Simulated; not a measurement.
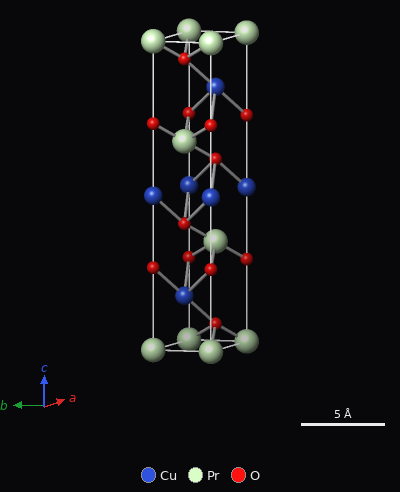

**Figure 1.** The structure as given in the input (ball-and-stick view of the cell 3 times as large as that of the calculation, set on its symmetry axes, seen at an oblique angle). An atom can appear more than once, as a periodic image. Near neighbours in the periodic cell (some may lie outside the picture): Cu has 6 O at 2.81 Å; Pr has 6 O at 2.41 Å; O has 3 Cu at 2.81 Å and 3 Pr at 2.41 Å.

**Single-point calculation, with input and output: PrCuO$_{2}$ (part 1 of 2)**

System: PrCuO$_{2}$ (R-3m, 4 atoms in the cell).
Method: DFT PBE+U+J, spin-orbit coupling, plane waves, PAW, U = 4 eV, J = 0.9 eV on Pr atom 2 f.

The structure was built on a prototype by a generator; it need not be a known phase. The run did not end well. It belongs to a series of runs on one base structure; here: spin-orbit coupling, direction held.

**The input**
```yaml
crystal:
  lattice:
    - [1.76694808, 1.02014795, 6.41469579]
    - [-1.76694808, 1.02014795, 6.41469579]
    - [0.0, -2.0402959, 6.41469579]
  atoms:
    - { symbol: Cu, position: [0.5, 0.5, 0.5] }
    - { symbol: Pr, position: [0.0, 0.0, 0.0], spin: 2.0, spin_axis: [0.57735, 0.57735, 0.57735] }
    - { symbol: O, position: [0.2667, 0.2667, 0.2667] }
    - { symbol: O, position: [0.7333, 0.7333, 0.7333] }
basis:
  ecutwfc: 420
  ecutrho_ratio: 4
kpoints:
  mp_grid: { grid: [6, 6, 6] }
hamiltonian:
  xc: pbe
  hubbard:
    sites:
      - { site: 1, l: f, u: 4.0, j: 0.9, starting_ns: [{ occupation_matrix: s1 }] }
    occupation_matrices:
      s1:
        spinor_matrix:
          - [[0.3249, 0.0], [0.0, 0.0], [0.20645, 0.0], [0.0822, 0.0], [0.0, 0.0], [0.0, 0.0], [-0.29343, 0.0], [0.1116, -0.1116], [0.0, 0.0], [0.07557, -0.07557], [0.03009, -0.03009], [0.0, 0.0], [0.0, 0.0], [-0.1074, 0.1074]]
          - [[0.0, 0.0], [0.35113, 0.0], [0.0, 0.0], [0.0, 0.0], [-0.32068, 0.0], [0.18872, 0.0], [0.0, 0.0], [0.0, 0.0], [0.1212, -0.1212], [0.0, 0.0], [0.0, 0.0], [-0.11738, 0.11738], [0.06908, -0.06908], [0.0, 0.0]]
          - [[0.20645, 0.0], [0.0, 0.0], [0.15979, 0.0], [0.05566, 0.0], [0.0, 0.0], [0.0, 0.0], [-0.19869, 0.0], [0.07557, -0.07557], [0.0, 0.0], [0.05117, -0.05117], [0.02037, -0.02037], [0.0, 0.0], [0.0, 0.0], [-0.07272, 0.07272]]
          - [[0.0822, 0.0], [0.0, 0.0], [0.05566, 0.0], [0.04216, 0.0], [0.0, 0.0], [0.0, 0.0], [-0.07911, 0.0], [0.03009, -0.03009], [0.0, 0.0], [0.02037, -0.02037], [0.00811, -0.00811], [0.0, 0.0], [0.0, 0.0], [-0.02895, 0.02895]]
          - [[0.0, 0.0], [-0.32068, 0.0], [0.0, 0.0], [0.0, 0.0], [0.33055, 0.0], [-0.18276, 0.0], [0.0, 0.0], [0.0, 0.0], [-0.11738, 0.11738], [0.0, 0.0], [0.0, 0.0], [0.11367, -0.11367], [-0.0669, 0.0669], [0.0, 0.0]]
          - [[0.0, 0.0], [0.18872, 0.0], [0.0, 0.0], [0.0, 0.0], [-0.18276, 0.0], [0.12756, 0.0], [0.0, 0.0], [0.0, 0.0], [0.06908, -0.06908], [0.0, 0.0], [0.0, 0.0], [-0.0669, 0.0669], [0.03937, -0.03937], [0.0, 0.0]]
          - [[-0.29343, 0.0], [0.0, 0.0], [-0.19869, 0.0], [-0.07911, 0.0], [0.0, 0.0], [0.0, 0.0], [0.30239, 0.0], [-0.1074, 0.1074], [0.0, 0.0], [-0.07272, 0.07272], [-0.02895, 0.02895], [0.0, 0.0], [0.0, 0.0], [0.10336, -0.10336]]
          - [[0.1116, 0.1116], [0.0, 0.0], [0.07557, 0.07557], [0.03009, 0.03009], [0.0, 0.0], [0.0, 0.0], [-0.1074, -0.1074], [0.1017, 0.0], [0.0, 0.0], [0.05532, 0.0], [0.02202, 0.0], [0.0, 0.0], [0.0, 0.0], [-0.07862, 0.0]]
          - [[0.0, 0.0], [0.1212, 0.1212], [0.0, 0.0], [0.0, 0.0], [-0.11738, -0.11738], [0.06908, 0.06908], [0.0, 0.0], [0.0, 0.0], [0.10873, 0.0], [0.0, 0.0], [0.0, 0.0], [-0.08593, 0.0], [0.05057, 0.0], [0.0, 0.0]]
          - [[0.07557, 0.07557], [0.0, 0.0], [0.05117, 0.05117], [0.02037, 0.02037], [0.0, 0.0], [0.0, 0.0], [-0.07272, -0.07272], [0.05532, 0.0], [0.0, 0.0], [0.05746, 0.0], [0.01491, 0.0], [0.0, 0.0], [0.0, 0.0], [-0.05324, 0.0]]
          - [[0.03009, 0.03009], [0.0, 0.0], [0.02037, 0.02037], [0.00811, 0.00811], [0.0, 0.0], [0.0, 0.0], [-0.02895, -0.02895], [0.02202, 0.0], [0.0, 0.0], [0.01491, 0.0], [0.02594, 0.0], [0.0, 0.0], [0.0, 0.0], [-0.0212, 0.0]]
          - [[0.0, 0.0], [-0.11738, -0.11738], [0.0, 0.0], [0.0, 0.0], [0.11367, 0.11367], [-0.0669, -0.0669], [0.0, 0.0], [0.0, 0.0], [-0.08593, 0.0], [0.0, 0.0], [0.0, 0.0], [0.10321, 0.0], [-0.04897, 0.0], [0.0, 0.0]]
          - [[0.0, 0.0], [0.06908, 0.06908], [0.0, 0.0], [0.0, 0.0], [-0.0669, -0.0669], [0.03937, 0.03937], [0.0, 0.0], [0.0, 0.0], [0.05057, 0.0], [0.0, 0.0], [0.0, 0.0], [-0.04897, 0.0], [0.04882, 0.0], [0.0, 0.0]]
          - [[-0.1074, -0.1074], [0.0, 0.0], [-0.07272, -0.07272], [-0.02895, -0.02895], [0.0, 0.0], [0.0, 0.0], [0.10336, 0.10336], [-0.07862, 0.0], [0.0, 0.0], [-0.05324, 0.0], [-0.0212, 0.0], [0.0, 0.0], [0.0, 0.0], [0.09567, 0.0]]
    ns_hold: { iters: 8 }
scf:
  occupations: { method: gaussian, width: 0.05 }
  lower_state_search: "off"
  max_iter: 150
output:
  forces: true
  stress: true
  eigenvalues: true
  populations: true
  hubbard: { sites: [{ site: 1, l: f }] }
magnetization:
  noncollinear: true
  spin_orbit: true
  spin_locking: { lock_directions: true }
```

Launch command:
```bash
dft run input.yaml --threads 4 --pin off --max-ram 6144MiB --backend cpu --events-out ev --progress --plain --runs-dir out
```

**Log**
```
Warning: output.stress: scf.convergence.dr2_threshold = 1e-7 eV (the SCF's general default) is looser than the 4e-10 eV advised for a printed stress (1e-10 eV for each atom of the cell: 4). What an SCF threshold leaves in a stress goes as its square root, and in the free energy as the threshold itself, and one threshold admits the most on a small cell: of the crystals measured, under no hybrid functional and no lock of the moments, on runs that ended without the residual-converged pass, on stresses that held no estimate of that error, the worst erred by over 100 MPa in a component at 1e-7 eV an atom and by under 5 at 1e-10. Set scf.convergence.dr2_threshold to 4e-10 eV or tighter. The threshold is an SCF's pass mark: one that does not reach it within its budget of iterations ends unconverged, or closes short of it on a stop that the run arms, and scf.convergence.dr2_threshold's page says what that costs each kind of run
Warning: output.stress: the lock of the moments that magnetization.spin_locking holds to the close lets an SCF meet its threshold on dr2 anywhere within the lock's freeze window, and the stress can move with the moments there: no threshold on dr2 bounds that. The window is the square root of the freeze energy over magnetization.spin_locking.lambda. Set magnetization.spin_locking.freeze_energy_tol to 1e-7 of magnetization.spin_locking.lambda or tighter (1e-7 eV at magnetization.spin_locking.lambda's default), and hold the SCF's own gates tight with it: the threshold on dr2 and, on a non-collinear run, whose gate on the magnetisation can be let go, scf.convergence.magnetization_residual_energy_tol, under 2e-7 eV over the cell's volume in cubic angstroms (a run under these bars is not thereby shown to hold its stress)
basis.fft_grid_basis auto: the FFT boxes are laid along the combinations [[1, 0, -1], [0, 1, -1], [0, 0, 1]] of the cell's own vectors, 3.534, 3.534 and 6.731 Å long. The dense box has 24×24×45 points. Along the cell's own vectors, as sized, it would have 45×45×45, 3.52 times as many. basis.fft_grid_basis: typed keeps the cell's own vectors: state it where this run's energies or levels are differenced outside the engine with another run's, or held beside a run that keeps those vectors.
Cu: projections on atomic orbitals take those of the free atom [Ne] 3s2 3p6 3d10 4s1, of charge +0.00 (hamiltonian.pseudopotentials.projection_atoms); the dataset's partial waves leave at most 2.0e-9 of an orbital's norm unspanned inside its sphere
Pr: projections on atomic orbitals take those of the free atom [Kr 4d10] 4f3 5s2 5p6 5d0 6s2, of charge +0.00 (hamiltonian.pseudopotentials.projection_atoms); the dataset's partial waves leave at most 1.5e-3 of an orbital's norm unspanned inside its sphere
O: projections on atomic orbitals take those of the free atom [He] 2s2 2p4, of charge +0.00 (hamiltonian.pseudopotentials.projection_atoms); the dataset's partial waves leave at most 1.5e-11 of an orbital's norm unspanned inside its sphere
band count auto-derived: 62, from the close of a first SCF at 54 (N_el = 44.0; filled up to band 44; 54 by the electrons, moments and atoms)
Engine: dft, aarch64-unknown-linux-gnu
Pseudopotentials: kind: paw_fr
Pseudopotential: Cu, paw_fr, valence charge 19, recommended cutoff 420 eV (normal), Cu.paw#standard-fr
Pseudopotential: Pr, paw_fr, valence charge 13, recommended cutoff 420 eV (normal), Pr.paw#standard-fr
Pseudopotential: O, paw_fr, valence charge 6, recommended cutoff 420 eV (normal), O.paw#standard-fr
Functional definition: PBE
  parameter kappa = 0.804
  parameter beta = 0.06672455060314922
  exchange = pbe_x(kappa = kappa, mu = beta*pi^2/3)
  correlation = pbe_c(beta = beta)
Crystal: 4 atoms, lattice volume = 69.377 Å³
Basis set: ecut = 420 eV, 1329 PW (Γ), FFT grids on a1−a3, a2−a3, a3, exchange–correlation on 48×48×90 points (8 copies of the dense FFT grid, shifted against one another)
Bands: 54, of which v1, the nominal top of the filled ones, is band 44 counted from 1 (43 counted from 0)
Symmetry: 2 space group operations
Magnetic group: BNS 2.4 (UNI 4), of the structure as read, at distance tolerance 4.1e-5 Å
k-points: 112 of 216
Projection manifold: j_resolved (fully-relativistic pseudo-atomic orbitals)
Non-local potential: Cu, projectors of the file, l = 0: 3, l = 1: 4, l = 2: 6, l = 3: 2
Non-local potential: Pr, projectors of the file, l = 0: 3, l = 1: 4, l = 2: 4, l = 3: 6
Non-local potential: O, projectors of the file, l = 0: 2, l = 1: 4, l = 2: 2
PAW form: soft (Blöchl's): semilocal exchange-correlation on the pseudo side does not see the compensation charge
PAW one-centre angular grid: Cu, 590 points (default); XC on 64 Gauss nodes
PAW one-centre angular grid: Pr, 590 points (default); XC on 64 Gauss nodes
PAW one-centre angular grid: O, 110 points (default); XC on 64 Gauss nodes
Initial density: superposition of atomic densities (chi_scale 0.1, normalization cell, long waves kept (reshape's long-wave potential 0.02 eV rms))
Starting moments: Σ|m| = 2 μB on 1 of 4 sites
Initial wavefunctions: pseudopotential atomic-orbital guess
Functional: x = pbe(κ = 0.804, μ = 0.2195149727645171), c = pbe(β = 0.06672455060314922)
```

Timing: the run behind this (4 atoms in its input) was stopped at its time limit after 2.8 min of wall time on 4 threads of Arm Neoverse V2, with a peak memory of 1.5 GiB. The host was shared, and the program was a development build.
